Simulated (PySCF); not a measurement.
# C6H7NS2Si (SMILES [SiH3]Sc1csc2cc[nH]c12): what the fields show

The calculation's input:

```
{"job": {"kind": "nmr", "xc": "PBE0", "basis": "pcSseg-1"}, "charge": 0, "multiplicity": 1}
Si     3.206964     0.319575    -0.085730
S      1.795125     0.660007     1.497333
C      0.475266    -0.356707     0.893802
C      0.483900    -1.716636     0.880853
S     -0.954741    -2.422282     0.211169
C     -1.617687    -0.846421    -0.058865
C     -2.765602    -0.213899    -0.570041
C     -2.539564     1.132653    -0.437727
N     -1.312660     1.351388     0.120290
C     -0.734043     0.147753     0.363462
H      3.522303    -1.101899    -0.118966
H      2.573038     0.745614    -1.328004
H      4.324213     1.158305     0.307068
H      1.263305    -2.363151     1.231257
H     -3.637924    -0.681632    -0.977685
H     -3.174555     1.953305    -0.707540
H     -0.914335     2.246055     0.349252
```

Command:

```sh
OMP_NUM_THREADS=1 python probes_run.py task.json out
```

Geometry: GFN2-xTB.

Method: PBE0/pcSseg-1, SCF density, gas phase, non-relativistic in PySCF.

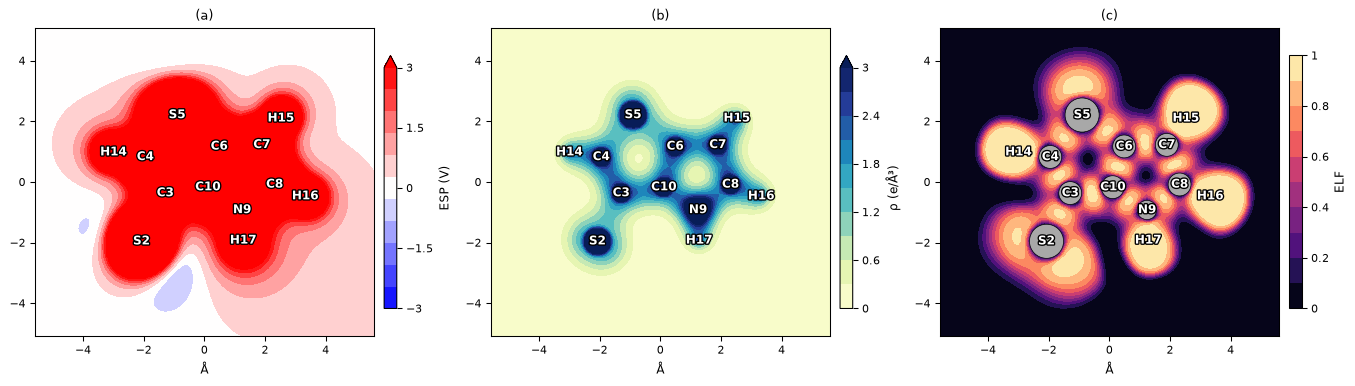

Figure 1. (a) molecular electrostatic potential; (b) electron density; (c) ELF on the plane of atoms S5, C6 and C10. Grey discs cover the atomic cores in the ELF map.

### What does the map show?

Atoms in the plane: S, C, N and H. C–N (1.36 Å): ρ is about 2.3 e/Å³ halfway; the ELF peaks at about 0.90 between the atoms (localised, covalent bonding). C–C (1.36 Å): ρ at the midpoint is about 2.2 e/Å³; the ELF peaks at about 0.95 between the atoms: a covalent bond. C–S (1.73 Å): the density is about 1.4 e/Å³ at the midpoint; the ELF peaks at about 0.90 between the atoms, as expected for a covalent bond. N–H (1.01 Å): ρ at the midpoint is about 2.9 e/Å³; the ELF climbs to about 1 towards the hydrogen, as it does in any bond to H (a covalent bond by its length). C–C (1.41 Å): ρ is about 2 e/Å³ halfway; the ELF peaks at about 0.95 between the atoms, as expected for localised, covalent bonding. The ELF also peaks beside S2 and S5, away from the bonds: lone-pair regions. In this plane, outside the dense part of the molecule, the potential is most negative (−0.6 V) near S2.

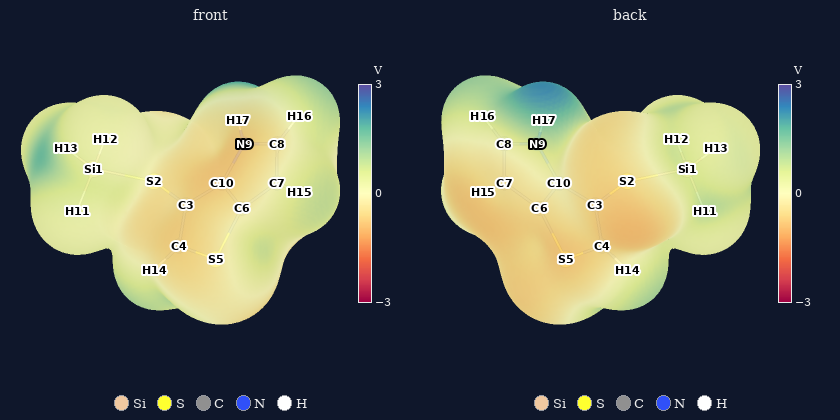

Figure 2. The electrostatic potential painted on the density surface at 0.002 e/bohr³, seen from the front and from behind; red is negative and blue positive.

### Where is the surface potential most negative and most positive?

The most negative region (about −0.9 V) lies over S2, C6 and C7, the most positive (about +2.3 V) over H17.

Run time: the PBE0/pcSseg-1 NMR shielding run behind this (17 atoms in its input) took 43 s of wall time on one thread of Intel Xeon 6975P-C, with a peak memory of 1.1 GiB. The host was shared with other jobs, which can slow a run.
